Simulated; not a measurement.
# Metal on semiconductor: SiC/ZrB2, part 3 of 6

Aim: where the metal's Fermi level sits in the semiconductor's gap in SiC/ZrB2, and what the stack passes. The semiconductor is SiC zinc blende(111), undoped, with its far face capped by hydrogen, and the metal is ZrB2 AlB2(0001), in direct contact. After relaxation the nearest pair at the metal is B–Si at 2.66 Å, at a slant, too long for a bond. The common net has a side of 3.097 Å, which strains the semiconductor by +0.0 % and the metal by -2.6 %, against typed lattice constants near PBE's. The first steps treat the bulk crystals alone.

PBE DFT, plane waves, PAW files (the session's first sound run).

So far. Step 2 (The strained electrode, 6 atoms, electrode SiC zinc …): Little changed from the start: no atom moved by 0.005 Å and no cell edge by 0.1 %.

## Step 4: Relaxation

System of this step: SiC/ZrB2. The cell holds 21 atoms: 6 C, 6 Si, 6 B, 2 Zr and 1 H. Its edges and angles: a = 3.097 Å, b = 3.097 Å, c = 37.630 Å, α = 90.0°, β = 90.0°, γ = 120.0°. Vacuum lies along c.

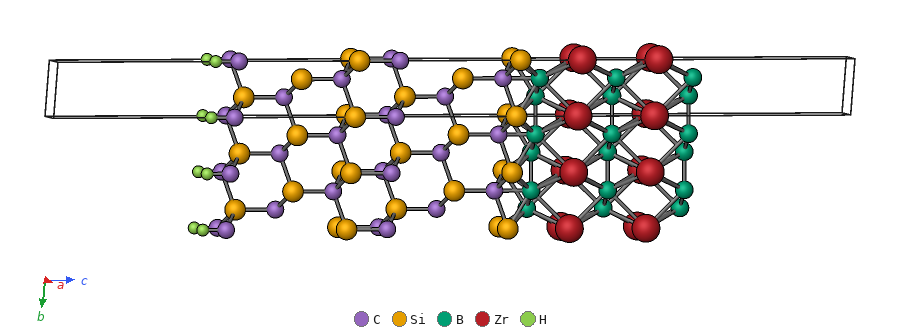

The cell of this step (carbon purple, silicon orange, boron teal, zirconium red, hydrogen green). 1×3×1 cells are drawn. Some periodic images of atoms are drawn too.

The bonds at the contact set its dipole, and with it the barrier heights, so the interface is relaxed first in a short slab. The dipole correction removes the field between the unlike outer faces.

input.yaml

```yaml
crystal:
  lattice:
    - [3.097, 0.0, 0.0]
    - [-1.5485, 2.6820806755, 0.0]
    - [0.0, 0.0, 37.6296223755]
  atoms:
    - { symbol: C, position: [0.0, 0.0, 0.2125984662] }
    - { symbol: Si, position: [0.33333333, 0.66666667, 0.2293995062] }
    - { symbol: C, position: [0.33333333, 0.66666667, 0.2798026263] }
    - { symbol: Si, position: [0.66666667, 0.33333333, 0.2966036663] }
    - { symbol: C, position: [0.66666667, 0.33333333, 0.3470067864] }
    - { symbol: Si, position: [0.0, 0.0, 0.3638078264] }
    - { symbol: C, position: [0.0, 0.0, 0.4148314583] }
    - { symbol: Si, position: [0.33333333, 0.66666667, 0.4316324983] }
    - { symbol: C, position: [0.33333333, 0.66666667, 0.4820356184] }
    - { symbol: Si, position: [0.66666667, 0.33333333, 0.4988366584] }
    - { symbol: C, position: [0.66666667, 0.33333333, 0.5492397785] }
    - { symbol: Si, position: [0.0, 0.0, 0.5660408185] }
    - { symbol: B, position: [0.33333333, 0.66666667, 0.5952731076] }
    - { symbol: B, position: [0.66666667, 0.33333333, 0.5952731076] }
    - { symbol: Zr, position: [0.0, 0.0, 0.6433052142] }
    - { symbol: B, position: [0.33333333, 0.66666667, 0.6913373207] }
    - { symbol: B, position: [0.66666667, 0.33333333, 0.6913373207] }
    - { symbol: Zr, position: [0.0, 0.0, 0.7393694273] }
    - { symbol: B, position: [0.33333333, 0.66666667, 0.7874015338] }
    - { symbol: B, position: [0.66666667, 0.33333333, 0.7874015338] }
    - { symbol: H, position: [0.0, 0.0, 0.1833661771] }
kpoints:
  mp_grid: { grid: [8, 8, 1] }
scf:
  occupations: { method: fermi_dirac, width: 0.1 }
  max_iter: 150
hamiltonian:
  xc: pbe
efield:
  axis: 3
  dipole_correction: true
relax:
  f_tol: 0.04
  max_steps: 60
output:
  forces: true
```

On the command line:

```bash
> dft run input.yaml --threads 4 --pin off --max-ram 12288MiB --backend cpu --events-out ev --progress --plain --runs-dir out
```

Numbers of over 12 decimals in the logs are rounded to 6 here.

What it wrote:

```text
[...]
Crystal: 21 atoms, lattice volume = 312.567 Å³
Basis set: ecut = 420 eV, 6065 PW (Γ), exchange–correlation on 48×48×512 points (8 copies of the dense FFT grid, shifted against one another)
Bands: 67, of which v1, the nominal top of the filled ones, is band 46 counted from 1 (45 counted from 0)
Symmetry: 6 space group operations
[...]
k-points: 10 of 64 (time reversal used)
[...]
SCF iter   1: F=—  HF=-14641.852530 eV  |F-HF|=—  |Δ(HF+E_count)|=         —  Δρ=6.95e-3  dr2=7.21e0  ethr=1.77e-3  p=-0.137 e·Å  D=-7.93e-2 V/Å  ΔV_dip=2.98 eV  dr2_dipole=2.31e0  V_vac-E_F(+/−)=6.07/3.08 eV  ⟨swp⟩=13.0  Hψ=4696  notcnv=0  defer=40
efield: sawtooth ramp at fractional position 0.9354 (placed from the atoms, in the widest stretch of the axis that holds none; the zero of the levels goes with the place), width 0.1000; the density the first Hamiltonian is built on has a dipole p = -0.137 e·Å; the dipole correction subtracts the counter field D = -7.93e-2 V/Å, which shifts the + side's vacuum level by +2.98 eV against the − side's; the planar-averaged density in the ramp window peaks in size at 1.7e-4 e/Å³
[...]
SCF iter   2: F=—  HF=-14642.716777 eV  |F-HF|=—  |Δ(HF+E_count)|=   8.64e-1  Δρ=2.16e-2  dr2=4.47e1  ethr=1.77e-3  p=0.011 e·Å  D=6.29e-3 V/Å  ΔV_dip=-0.24 eV  dr2_dipole=3.57e1  V_vac-E_F(+/−)=6.11/6.34 eV  ⟨swp⟩=4.0  Hψ=1213  notcnv=0  defer=109  recentre
[...]
SCF iter  11: F=-14641.598534 eV  HF=-14641.598546 eV  |F-HF|=1.21e-5  |Δ(HF+E_count)|=   1.31e-6  Δρ=3.28e-5  dr2=1.14e-5  ethr=4.40e-8  p=-0.162 e·Å  D=-9.39e-2 V/Å  ΔV_dip=3.53 eV  dr2_dipole=3.43e-6  V_vac-E_F(+/−)=6.20/2.66 eV  ⟨swp⟩=3.8  Hψ=2526  notcnv=0
SCF 1 converged in 11 iterations: F = -14641.598534 eV  dr2 = 1.14e-5
[...]
relax step   1: F+E_penalty+E_count = -14641.59853358 eV  Δ(F+E_penalty+E_count) = +0.000e0 eV  max|allowed force component| = 5.021e0 eV/Å  Δτ_max = 0.0000 Å  (11 SCF iters, dr2 threshold 4.00e-5 eV, accepted)
[...]
SCF iter   1: F=—  HF=-14642.825514 eV  |F-HF|=—  |Δ(HF+E_count)|=         —  Δρ=1.13e-2  dr2=3.01e0  ethr=3.10e-3  p=-0.162 e·Å  D=-9.39e-2 V/Å  ΔV_dip=3.53 eV  dr2_dipole=3.36e-1  V_vac-E_F(+/−)=6.17/2.64 eV  ⟨swp⟩=4.1  Hψ=1952  notcnv=0  defer=49
efield: sawtooth ramp at fractional position 0.9354 (handed on by an earlier solve), width 0.1000; the density the first Hamiltonian is built on has a dipole p = -0.162 e·Å; the dipole correction subtracts the counter field D = -9.39e-2 V/Å, which shifts the + side's vacuum level by +3.53 eV against the − side's; the planar-averaged density in the ramp window peaks in size at 3.0e-6 e/Å³
[...]
SCF iter   2: F=—  HF=-14642.675734 eV  |F-HF|=—  |Δ(HF+E_count)|=   1.50e-1  Δρ=7.93e-3  dr2=8.22e-1  ethr=3.10e-3  p=-0.203 e·Å  D=-1.18e-1 V/Å  ΔV_dip=4.43 eV  dr2_dipole=1.54e-1  V_vac-E_F(+/−)=6.05/1.62 eV  ⟨swp⟩=3.2  Hψ=1166  notcnv=0  defer=87
[...]
SCF iter   8: F=-14642.540260 eV  HF=-14642.540271 eV  |F-HF|=1.06e-5  |Δ(HF+E_count)|=   1.29e-6  Δρ=6.46e-5  dr2=2.33e-5  ethr=1.10e-7  p=-0.162 e·Å  D=-9.36e-2 V/Å  ΔV_dip=3.52 eV  dr2_dipole=4.90e-6  V_vac-E_F(+/−)=6.00/2.47 eV  ⟨swp⟩=3.9  Hψ=2654  notcnv=0
SCF 2 converged in 8 iterations: F = -14642.540260 eV  dr2 = 2.33e-5
relax step   2: F+E_penalty+E_count = -14642.54026030 eV  Δ(F+E_penalty+E_count) = -9.417e-1 eV  max|allowed force component| = 2.341e0 eV/Å  Δτ_max = 0.1808 Å  (8 SCF iters, dr2 threshold 1.00e-4 eV, accepted)
SCF iter   1: F=—  HF=-14643.562986 eV  |F-HF|=—  |Δ(HF+E_count)|=         —  Δρ=1.59e-2  dr2=4.93e0  ethr=3.10e-3  p=-0.162 e·Å  D=-9.36e-2 V/Å  ΔV_dip=3.52 eV  dr2_dipole=9.98e-1  V_vac-E_F(+/−)=6.03/2.51 eV  ⟨swp⟩=5.4  Hψ=2400  notcnv=0  defer=73
[...]
SCF iter   8: F=-14643.162603 eV  HF=-14643.162612 eV  |F-HF|=9.00e-6  |Δ(HF+E_count)|=   6.71e-6  Δρ=6.78e-5  dr2=2.54e-5  ethr=1.10e-7  p=-0.163 e·Å  D=-9.44e-2 V/Å  ΔV_dip=3.55 eV  dr2_dipole=1.36e-6  V_vac-E_F(+/−)=5.96/2.41 eV  ⟨swp⟩=3.7  Hψ=2612  notcnv=0
SCF 3 converged in 8 iterations: F = -14643.162603 eV  dr2 = 2.54e-5
relax step   3: F+E_penalty+E_count = -14643.16260288 eV  Δ(F+E_penalty+E_count) = -6.223e-1 eV  max|allowed force component| = 2.262e0 eV/Å  Δτ_max = 0.1922 Å  (8 SCF iters, dr2 threshold 1.00e-4 eV, accepted)
[...]
relax step   4: F+E_penalty+E_count = -14643.73012695 eV  Δ(F+E_penalty+E_count) = -5.675e-1 eV  max|allowed force component| = 2.109e0 eV/Å  Δτ_max = 0.2000 Å  (12 SCF iters, dr2 threshold 1.00e-4 eV, accepted)
[...]
relax step   5: F+E_penalty+E_count = -14644.19960713 eV  Δ(F+E_penalty+E_count) = -4.695e-1 eV  max|allowed force component| = 1.212e0 eV/Å  Δτ_max = 0.1942 Å  (9 SCF iters, dr2 threshold 1.00e-4 eV, accepted)
[...]
relax step   6: F+E_penalty+E_count = -14644.42360063 eV  Δ(F+E_penalty+E_count) = -2.240e-1 eV  max|allowed force component| = 2.784e-1 eV/Å  Δτ_max = 0.2000 Å  (18 SCF iters, dr2 threshold 1.00e-4 eV, accepted)
[...]
relax step   7: F+E_penalty+E_count = -14644.43289569 eV  Δ(F+E_penalty+E_count) = -9.295e-3 eV  max|allowed force component| = 1.324e-1 eV/Å  Δτ_max = 0.0486 Å  (9 SCF iters, dr2 threshold 4.85e-6 eV, accepted)
[...]
relax step   8: F+E_penalty+E_count = -14644.43447694 eV  Δ(F+E_penalty+E_count) = -1.581e-3 eV  max|allowed force component| = 5.905e-2 eV/Å  Δτ_max = 0.0176 Å  (10 SCF iters, accepted)
SCF iter   1: F=—  HF=-14644.434693 eV  |F-HF|=—  |Δ(HF+E_count)|=         —  Δρ=1.79e-4  dr2=6.74e-4  ethr=1.42e-5  p=-0.141 e·Å  D=-8.15e-2 V/Å  ΔV_dip=3.07 eV  dr2_dipole=7.04e-8  V_vac-E_F(+/−)=6.03/2.96 eV  ⟨swp⟩=2.3  Hψ=988  notcnv=0  defer=94
[...]
SCF iter   9: F=-14644.434800 eV  HF=-14644.434800 eV  |F-HF|=4.09e-9  |Δ(HF+E_count)|=   3.97e-8  Δρ=1.57e-6  dr2=1.75e-8  ethr=1.10e-10  p=-0.142 e·Å  D=-8.21e-2 V/Å  ΔV_dip=3.09 eV  dr2_dipole=6.50e-9  V_vac-E_F(+/−)=6.03/2.93 eV  ⟨swp⟩=4.7  Hψ=2063  notcnv=0
SCF 9 converged in 9 iterations: F = -14644.434800 eV  dr2 = 1.75e-8
relax step   9: F+E_penalty+E_count = -14644.43480044 eV  Δ(F+E_penalty+E_count) = -3.235e-4 eV  max|allowed force component| = 4.851e-3 eV/Å  Δτ_max = 0.0034 Å  (9 SCF iters, accepted)
SCF converged after 9 iterations
Free energy (F): -14644.434800 eV
[...]
Internal energy: -14644.308633 eV  (E = F + TS)
E sigma→0 (E₀):  -14644.371717 eV
Entropy (-TS):   -0.126167 eV (-6.008 meV/atom)
Fermi energy:    6.121076 eV
Dipole field:    D = -0.082228 V/Å  (p = -0.142036 e·Å, saw-weighted, corrected)
Work function:   Φ+ = 6.0271 eV   Φ− = 2.9330 eV
Levels:          The Fermi level and band energies are counted from a zero that moves with the ramp; work functions are not
[...]
--- Forces (eV/Å), atoms counted from 1 ---
  atom   1  C     -0.00000000     0.00000000    -0.00029683
  atom   2  Si     0.00000000    -0.00000000     0.00035722
  atom   3  C     -0.00000000     0.00000000    -0.00003492
  atom   4  Si     0.00000000    -0.00000000     0.00122128
  atom   5  C     -0.00000000     0.00000000    -0.00100353
  atom   6  Si     0.00000000    -0.00000000     0.00104924
  atom   7  C     -0.00000000     0.00000000    -0.00262670
  atom   8  Si     0.00000000    -0.00000000    -0.00075130
  atom   9  C     -0.00000000     0.00000000    -0.00012265
  atom  10  Si     0.00000000    -0.00000000     0.00123881
  atom  11  C     -0.00000000     0.00000000    -0.00075686
  atom  12  Si     0.00000000    -0.00000000    -0.00073246
  atom  13  B     -0.00000000     0.00000000     0.00085264
  atom  14  B      0.00000000    -0.00000000     0.00072052
  atom  15  Zr     0.00000000    -0.00000000    -0.00139280
  atom  16  B     -0.00000000     0.00000000    -0.00359022
  atom  17  B      0.00000000    -0.00000000     0.00485387
  atom  18  Zr    -0.00000000     0.00000000     0.00055398
  atom  19  B     -0.00000000     0.00000000    -0.00139962
  atom  20  B      0.00000000    -0.00000000     0.00168570
  atom  21  H      0.00000000    -0.00000000     0.00022712
  max |Σ_I F_I| component: 5.25e-5 eV/Å
--- Relaxed structure (9 steps of the walk, 9 accepted, 0 SCFs on fresh bases) ---
  F+E_penalty+E_count = -14644.43480044 eV   max|allowed force component| = 4.851e-3 eV/Å
  atoms:
    - { symbol: C, position: [0, 0, 0.204276] }
    - { symbol: Si, position: [0.333333, 0.666667, 0.220119] }
    - { symbol: C, position: [0.333333, 0.666667, 0.270490] }
    - { symbol: Si, position: [0.666667, 0.333333, 0.287321] }
    - { symbol: C, position: [0.666667, 0.333333, 0.337715] }
    - { symbol: Si, position: [0, 0, 0.354514] }
    - { symbol: C, position: [0, 0, 0.404922] }
    - { symbol: Si, position: [0.333333, 0.666667, 0.421697] }
    - { symbol: C, position: [0.333333, 0.666667, 0.472116] }
    - { symbol: Si, position: [0.666667, 0.333333, 0.488861] }
    - { symbol: C, position: [0.666667, 0.333333, 0.539518] }
    - { symbol: Si, position: [0, 0, 0.558145] }
    - { symbol: B, position: [0.333333, 0.666667, 0.610601] }
    - { symbol: B, position: [0.666667, 0.333333, 0.612564] }
    - { symbol: Zr, position: [0, 0, 0.659175] }
    - { symbol: B, position: [0.333333, 0.666667, 0.706996] }
    - { symbol: B, position: [0.666667, 0.333333, 0.706870] }
    - { symbol: Zr, position: [0, 0, 0.754923] }
    - { symbol: B, position: [0.333333, 0.666667, 0.800097] }
    - { symbol: B, position: [0.666667, 0.333333, 0.800098] }
    - { symbol: H, position: [0, 0, 0.174883] }
```

Wall time 58 s (4 threads of Arm Neoverse V1, shared host); peak memory 0.85 GiB.

Relaxation path:

| step | energy less that of the first step (eV) | largest force component (eV/Å) |
| --- | --- | --- |
| 1 | 0.0000 | 5.0212 |
| 2 | -0.9417 | 2.3414 |
| 3 | -1.5641 | 2.2616 |
| 4 | -2.1316 | 2.1087 |
| 5 | -2.6011 | 1.2123 |
| 6 | -2.8251 | 0.2784 |
| 7 | -2.8344 | 0.1324 |
| 8 | -2.8359 | 0.0591 |
| 9 | -2.8363 | 0.0049 |

The run keeps the 6 symmetry operations that it works with, so distortions that break them were not tested.

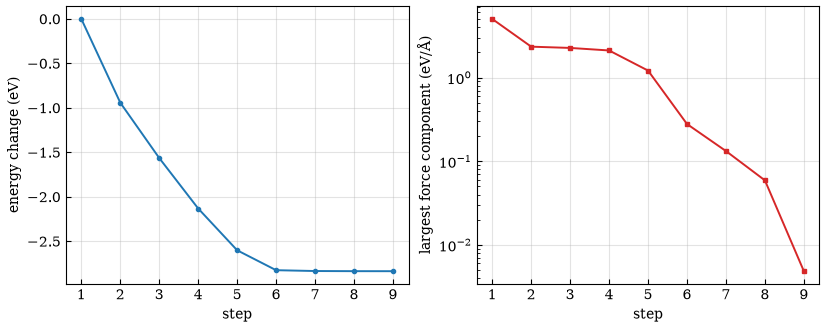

Energy and largest force along the relaxation.

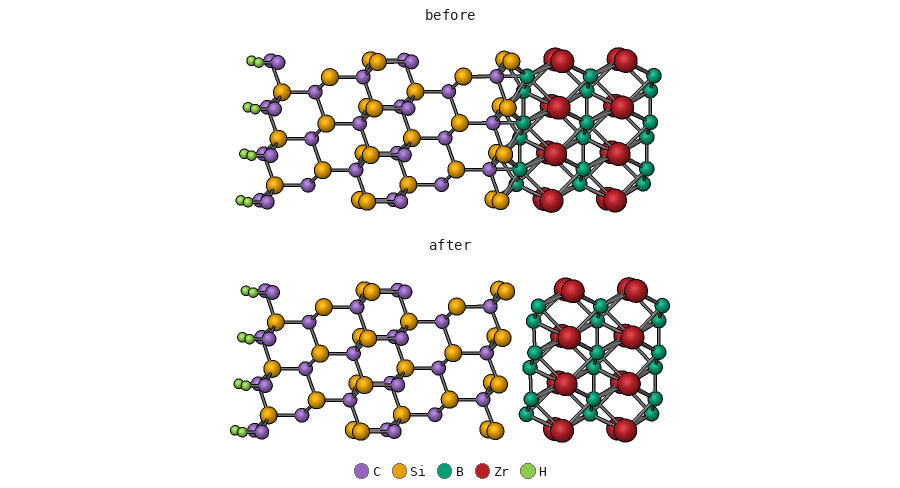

Before and after, at one scale. Bonds to atoms that aren't drawn are left out.

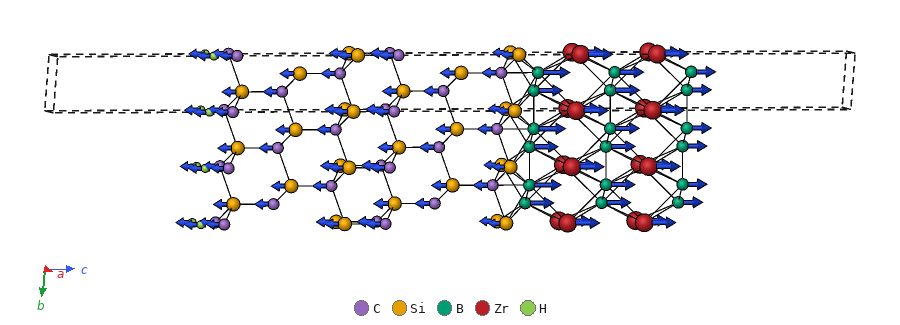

Displacements in the relaxation, exaggerated; the longest in the cell stands for 0.65 Å. 1×3×1 cells are drawn. Some periodic images of atoms are drawn too.

The atoms that moved most (Å):

| atom | dx | dy | dz | length |
| --- | --- | --- | --- | --- |
| B14 | 0.000 | 0.000 | 0.651 | 0.651 |
| Zr15 | 0.000 | 0.000 | 0.597 | 0.597 |
| B16 | 0.000 | 0.000 | 0.589 | 0.589 |
| Zr18 | 0.000 | 0.000 | 0.585 | 0.585 |
| B17 | 0.000 | 0.000 | 0.584 | 0.584 |
| B13 | 0.000 | 0.000 | 0.577 | 0.577 |
| B20 | 0.000 | 0.000 | 0.478 | 0.478 |
| B19 | 0.000 | 0.000 | 0.478 | 0.478 |

Numbers from this step:

| Property | Result |
| --- | --- |
| free energy | -14644.4348 eV |
| Fermi energy | 6.121 eV |
| work function, upper face | 6.027 eV |
| work function, lower face | 2.933 eV |
| dipole moment | -0.1420 e·Å |
| dipole field | -0.08223 V/Å |

The largest force component on a free atom ends at 0.0049 eV/Å. The work functions of the outer faces are 2.93 and 6.03 eV.

(Part 3 of 6 ends here.)

[Logs are printed without paths, hosts, clocks, repeated set-up lines and the standing remarks that a program may print on its own settings, such as how far it seeks lower states.]

[Hosts, paths, dates, database ids (printed as entryN), source tags and the programs' standing remarks are cut or masked in the printed files.]
